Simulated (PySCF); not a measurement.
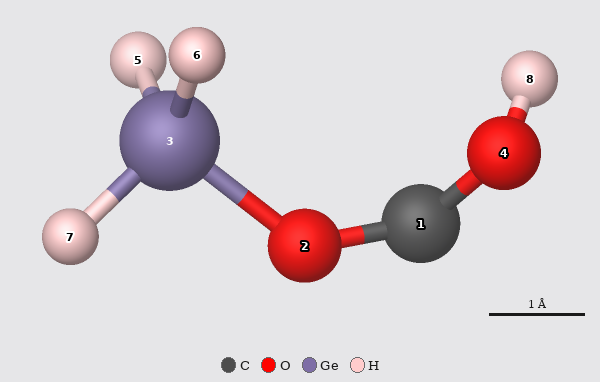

The input geometry (ball-and-stick view, seen on its broad side; atoms are numbered from 1 in the order of the input). Sticks mark near contacts.

**Run report: CH$_{4}$GeO$_{2}$, geometry relaxation**

The run: geometry relaxation of CH$_{4}$GeO$_{2}$, multiplicity 3, SMILES O[C][O][GeH3]. Method and program: PBE0-D3(BJ)/def2-SVP geometry optimisation, gas phase (PySCF 2.14.0).

### The input
```
{"job": {"xc": "PBE0", "basis": "def2-SVP", "d3": "d3bj", "grid": 2, "kind": "geom", "shake": 0.01}, "charge": 0, "multiplicity": 3}
C     -0.387983     0.627094    -1.467394
O     -0.321597     0.956094    -0.210824
Ge     0.422094     0.109712     1.223337
O     -1.008037    -0.431236    -1.970609
H      1.900662    -0.243535     1.055940
H     -0.345598    -1.143072     1.467800
H      0.200596     1.158203     2.258616
H     -0.414060    -1.061814    -2.384766
```

The first line tells a small driver script what to run in PySCF; the rest is the geometry in Å.

Hardware: 1 CPU thread, shared host.

Run as:
```bash
OMP_NUM_THREADS=1 python <driver script> task.json out
```

### Log
```
step   0  E = -2266.94866178  max force = 0.018711
step   1  E = -2266.95230726  max force = 0.004982
step   2  E = -2266.95274348  max force = 0.003484
step   3  E = -2266.95320554  max force = 0.002561
step   4  E = -2266.95326172  max force = 0.002132
step   5  E = -2266.95330557  max force = 0.000790
step   6  E = -2266.95333588  max force = 0.000792
step   7  E = -2266.95341642  max force = 0.002625
step   8  E = -2266.95343373  max force = 0.004689
step   9  E = -2266.95350875  max force = 0.002214
step  10  E = -2266.95355159  max force = 0.000892
step  11  E = -2266.95359095  max force = 0.001218
step  12  E = -2266.95361250  max force = 0.001316
step  13  E = -2266.95364289  max force = 0.000442
step  14  E = -2266.95364481  max force = 0.000132
optimisation converged
```

### Trajectory as extended XYZ (Å, eV, eV/Å), 15 frames, from step=0 to step=14
```
8
Properties=species:S:1:pos:R:3:forces:R:3 step=0 energy=-61686.81512
C    -0.3880    0.6271   -1.4674    0.7023   0.2775  -0.6578
O    -0.3216    0.9561   -0.2108   -0.1886   0.2251   0.5966
Ge    0.4221    0.1097    1.2233    0.3795   0.2143  -0.4391
O    -1.0080   -0.4312   -1.9706   -0.9622  -0.2935   0.0499
H     1.9007   -0.2435    1.0559    0.2325   0.0476  -0.1973
H    -0.3456   -1.1431    1.4678   -0.5436  -0.7456   0.1436
H     0.2006    1.1582    2.2586   -0.0701   0.4641   0.6339
H    -0.4141   -1.0618   -2.3848    0.4502  -0.1894  -0.1299
8
Properties=species:S:1:pos:R:3:forces:R:3 step=1 energy=-61686.91432
C    -0.3350    0.6298   -1.4786    0.2562  -0.0219   0.1807
O    -0.3239    1.0209   -0.2166   -0.1755   0.1566  -0.1062
Ge    0.3907    0.1266    1.1992    0.1161   0.0172  -0.0788
O    -0.9846   -0.4531   -1.9235   -0.1977  -0.1369  -0.1202
H     1.8658   -0.2055    0.9086    0.0192   0.0183  -0.0214
H    -0.4135   -1.1612    1.4054   -0.0750  -0.0585   0.0354
H     0.2123    1.1355    2.3313    0.0122  -0.0147   0.0883
H    -0.3656   -1.1215   -2.2537    0.0445   0.0399   0.0223
8
Properties=species:S:1:pos:R:3:forces:R:3 step=2 energy=-61686.92619
C    -0.3020    0.6141   -1.4767    0.1792  -0.0325   0.0614
O    -0.3273    1.0253   -0.2221   -0.1619   0.1071  -0.0484
Ge    0.3893    0.1336    1.1979    0.0849  -0.0516  -0.0071
O    -0.9918   -0.4360   -1.9483   -0.0811  -0.0381  -0.0343
H     1.8677   -0.1835    0.9009   -0.0159   0.0195  -0.0167
H    -0.4110   -1.1644    1.3966   -0.0171   0.0092   0.0156
H     0.2077    1.1210    2.3525    0.0064  -0.0192   0.0232
H    -0.3865   -1.1386   -2.2288    0.0055   0.0057   0.0063
8
Properties=species:S:1:pos:R:3:forces:R:3 step=3 energy=-61686.93876
C    -0.2105    0.5684   -1.4655   -0.0320  -0.0879  -0.1317
O    -0.3358    1.0235   -0.2331   -0.0495   0.0393   0.0847
Ge    0.3870    0.1439    1.2011    0.0050  -0.0603   0.0400
O    -0.9927   -0.3805   -2.0150    0.1052   0.0910   0.0682
H     1.8704   -0.1234    0.8911   -0.0202   0.0039  -0.0063
H    -0.3888   -1.1748    1.3871    0.0284   0.0302  -0.0124
H     0.1852    1.0924    2.3878   -0.0024   0.0112  -0.0275
H    -0.4688   -1.1780   -2.1814   -0.0344  -0.0275  -0.0149
8
Properties=species:S:1:pos:R:3:forces:R:3 step=4 energy=-61686.94029
C    -0.1849    0.5534   -1.4619   -0.0541  -0.0733  -0.1096
O    -0.3347    1.0169   -0.2339   -0.0100   0.0105   0.0743
Ge    0.3879    0.1438    1.2061   -0.0095  -0.0154   0.0147
O    -0.9889   -0.3604   -2.0363    0.0800   0.0792   0.0503
H     1.8732   -0.1064    0.8972   -0.0069  -0.0013   0.0010
H    -0.3751   -1.1813    1.3887    0.0179   0.0099  -0.0084
H     0.1727    1.0925    2.3902   -0.0014   0.0077  -0.0196
H    -0.5041   -1.1870   -2.1781   -0.0160  -0.0174  -0.0027
8
Properties=species:S:1:pos:R:3:forces:R:3 step=5 energy=-61686.94149
C    -0.1585    0.5363   -1.4613   -0.0406  -0.0228  -0.0282
O    -0.3284    1.0059   -0.2359    0.0284  -0.0121   0.0395
Ge    0.3909    0.1426    1.2118   -0.0128   0.0309  -0.0199
O    -0.9853   -0.3353   -2.0611    0.0161   0.0292  -0.0073
H     1.8807   -0.0873    0.9141    0.0056  -0.0028   0.0069
H    -0.3537   -1.1920    1.3892    0.0009  -0.0123  -0.0004
H     0.1523    1.0961    2.3868   -0.0007   0.0000   0.0001
H    -0.5520   -1.1949   -2.1716    0.0032  -0.0100   0.0094
8
Properties=species:S:1:pos:R:3:forces:R:3 step=6 energy=-61686.94231
C    -0.1346    0.5177   -1.4627   -0.0168   0.0096   0.0229
O    -0.3181    0.9940   -0.2399    0.0404  -0.0239   0.0101
Ge    0.3953    0.1426    1.2167   -0.0111   0.0407  -0.0337
O    -0.9824   -0.3107   -2.0886   -0.0235  -0.0011  -0.0368
H     1.8913   -0.0673    0.9377    0.0089   0.0004   0.0085
H    -0.3303   -1.2029    1.3884   -0.0070  -0.0180   0.0024
H     0.1296    1.0984    2.3836   -0.0014  -0.0034   0.0106
H    -0.6048   -1.2004   -2.1631    0.0105  -0.0043   0.0161
8
Properties=species:S:1:pos:R:3:forces:R:3 step=7 energy=-61686.94450
C    -0.0489    0.4310   -1.4662    0.0658   0.0502   0.1350
O    -0.2754    0.9434   -0.2594    0.0447  -0.0401  -0.0388
Ge    0.4116    0.1449    1.2344   -0.0080   0.0325  -0.0636
O    -0.9527   -0.2323   -2.1892   -0.1208  -0.0374  -0.0979
H     1.9269    0.0093    1.0297    0.0153   0.0129   0.0109
H    -0.2450   -1.2379    1.3928   -0.0188  -0.0147   0.0011
H     0.0452    1.1050    2.3696   -0.0046  -0.0066   0.0231
H    -0.8157   -1.1920   -2.1397    0.0265   0.0033   0.0303
8
Properties=species:S:1:pos:R:3:forces:R:3 step=8 energy=-61686.94497
C     0.0544    0.2554   -1.4566    0.1661   0.0114   0.2411
O    -0.2132    0.8517   -0.2904    0.0101  -0.0252  -0.0692
Ge    0.4335    0.1501    1.2603   -0.0091  -0.0152  -0.0714
O    -0.8661   -0.1661   -2.3150   -0.2157  -0.0047  -0.1531
H     1.9635    0.1122    1.1541    0.0217   0.0250   0.0079
H    -0.1349   -1.2710    1.4320   -0.0225   0.0095  -0.0093
H    -0.0604    1.1255    2.3325   -0.0055  -0.0021   0.0197
H    -1.1308   -1.0864   -2.1447    0.0549   0.0015   0.0345
8
Properties=species:S:1:pos:R:3:forces:R:3 step=9 energy=-61686.94702
C     0.0126    0.3426   -1.4644    0.0551   0.0268   0.1138
O    -0.2337    0.9008   -0.2794    0.0327   0.0038  -0.0394
Ge    0.4256    0.1482    1.2435    0.0049  -0.0042  -0.0238
O    -0.9198   -0.1900   -2.2532   -0.0914  -0.0432  -0.0812
H     1.9528    0.0710    1.1042   -0.0002   0.0162   0.0075
H    -0.1843   -1.2578    1.3933   -0.0099  -0.0044  -0.0035
H    -0.0202    1.1074    2.3514   -0.0030  -0.0051   0.0166
H    -0.9869   -1.1507   -2.1233    0.0118   0.0101   0.0098
8
Properties=species:S:1:pos:R:3:forces:R:3 step=10 energy=-61686.94818
C     0.0332    0.3048   -1.4616    0.0044   0.0082   0.0459
O    -0.2131    0.8881   -0.2886    0.0282   0.0234  -0.0323
Ge    0.4312    0.1500    1.2452    0.0034  -0.0160   0.0091
O    -0.9100   -0.1798   -2.2707   -0.0288  -0.0308  -0.0276
H     1.9617    0.0950    1.1337   -0.0049   0.0118   0.0038
H    -0.1655   -1.2626    1.3871   -0.0009  -0.0025  -0.0041
H    -0.0443    1.1055    2.3447   -0.0014  -0.0037   0.0082
H    -1.0471   -1.1296   -2.1178   -0.0001   0.0096  -0.0030
8
Properties=species:S:1:pos:R:3:forces:R:3 step=11 energy=-61686.94925
C     0.0639    0.2381   -1.4584   -0.0626  -0.0146  -0.0464
O    -0.1678    0.8707   -0.3077    0.0173   0.0325  -0.0283
Ge    0.4416    0.1531    1.2473   -0.0078  -0.0201   0.0428
O    -0.8954   -0.1689   -2.2941    0.0510   0.0031   0.0510
H     1.9757    0.1367    1.1910   -0.0013   0.0018  -0.0044
H    -0.1315   -1.2710    1.3691    0.0091  -0.0007  -0.0017
H    -0.0891    1.0999    2.3298   -0.0003  -0.0019  -0.0018
H    -1.1514   -1.0871   -2.1050   -0.0054  -0.0001  -0.0111
8
Properties=species:S:1:pos:R:3:forces:R:3 step=12 energy=-61686.94984
C     0.0575    0.2560   -1.4646   -0.0677  -0.0178  -0.0471
O    -0.1585    0.8866   -0.3106    0.0169   0.0267  -0.0194
Ge    0.4418    0.1531    1.2422   -0.0077  -0.0094   0.0316
O    -0.9131   -0.1747   -2.2761    0.0600   0.0120   0.0500
H     1.9761    0.1337    1.1927   -0.0012  -0.0008  -0.0050
H    -0.1358   -1.2703    1.3470    0.0084  -0.0046   0.0003
H    -0.0909    1.0902    2.3323   -0.0015  -0.0023  -0.0023
H    -1.1310   -1.1032   -2.0910   -0.0072  -0.0037  -0.0081
8
Properties=species:S:1:pos:R:3:forces:R:3 step=13 energy=-61686.95067
C     0.0487    0.2802   -1.4781   -0.0224  -0.0131  -0.0171
O    -0.1254    0.9172   -0.3224    0.0026   0.0097   0.0028
Ge    0.4437    0.1537    1.2314   -0.0003   0.0071   0.0013
O    -0.9469   -0.1858   -2.2381    0.0227   0.0130   0.0164
H     1.9787    0.1349    1.2088    0.0000  -0.0042  -0.0024
H    -0.1347   -1.2718    1.2961    0.0034  -0.0033   0.0022
H    -0.1075    1.0688    2.3309   -0.0034  -0.0027  -0.0010
H    -1.1105   -1.1258   -2.0566   -0.0026  -0.0065  -0.0022
8
Properties=species:S:1:pos:R:3:forces:R:3 step=14 energy=-61686.95072
C     0.0484    0.2801   -1.4794   -0.0024  -0.0049  -0.0068
O    -0.1192    0.9206   -0.3247   -0.0014   0.0029   0.0055
Ge    0.4444    0.1544    1.2302    0.0007   0.0037  -0.0022
O    -0.9506   -0.1865   -2.2337    0.0044   0.0039   0.0050
H     1.9795    0.1361    1.2127   -0.0001  -0.0018  -0.0010
H    -0.1321   -1.2722    1.2900    0.0014  -0.0008   0.0009
H    -0.1120    1.0660    2.3299   -0.0019  -0.0010  -0.0006
H    -1.1123   -1.1270   -2.0529   -0.0006  -0.0021  -0.0008
```

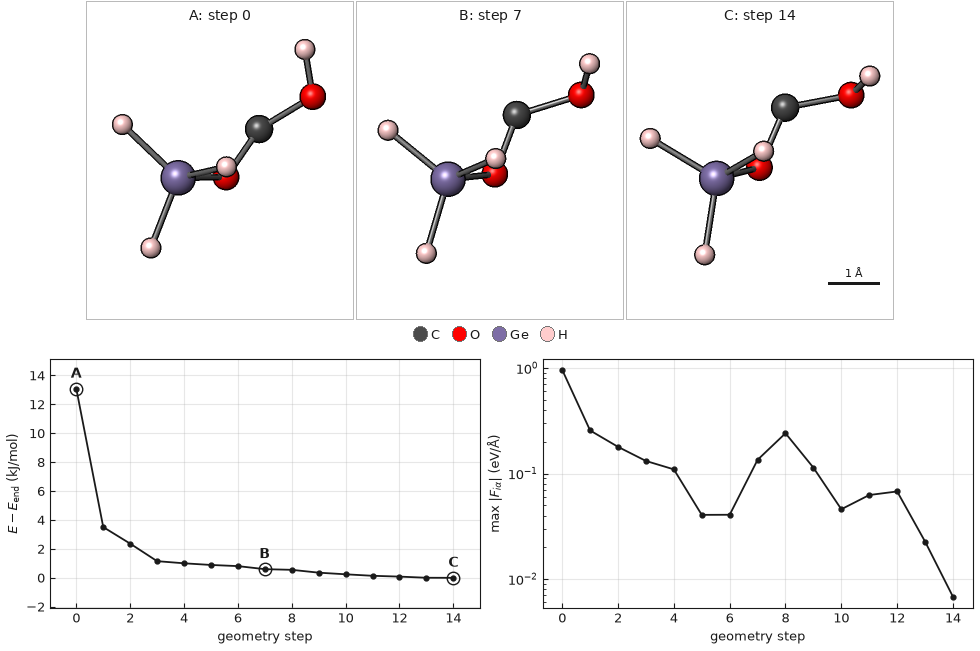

Frames of the relaxation (ball-and-stick view, seen at an oblique angle) above the curves, on which the letters mark them (steps are counted from 0).

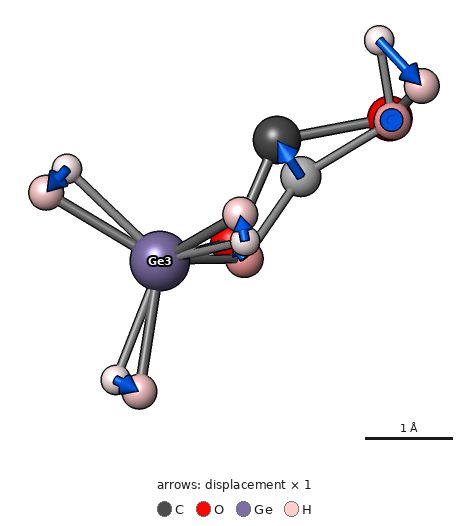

Start (faint) and end (solid) with the displacements as blue arrows, at true length (ball-and-stick view, seen at an oblique angle). The two geometries are laid on each other by the best rigid fit. After 14 geometry steps the energy has fallen by 13.1 kJ/mol. The largest force component goes from 0.96 to 0.0068 eV/Å. The atom that moves furthest after the best rigid fit is H8 (0.77 Å). By element the largest moves are H 0.77 Å, C 0.55 Å, O 0.39 Å, Ge 0.04 Å. Among the contacts that change: Ge3–H6 1.489 → 1.540 Å, Ge3–H7 1.490 → 1.533 Å, C1–O2 1.301 → 1.331 Å, O4–H8 0.960 → 0.971 Å. Among the angles that change: C1–O2–Ge3 131.5° → 119.9°, O2–Ge3–H5 114.5° → 107.7°, O2–Ge3–H7 99.2° → 104.5°. (Atoms are counted from 1 in the order of the input.)

### Summary

| quantity | value |
| --- | --- |
| outcome | converged |
| total energy | −2266.953645 hartree |
| ⟨S²⟩ | 2.005 |
| dipole moment | 3.13 D |
| point group | C1 |
| wall time | 3.2 min |
| peak memory | 0.49 GiB |

Hardware: one thread of Arm Neoverse N1. The machine was shared with other jobs.
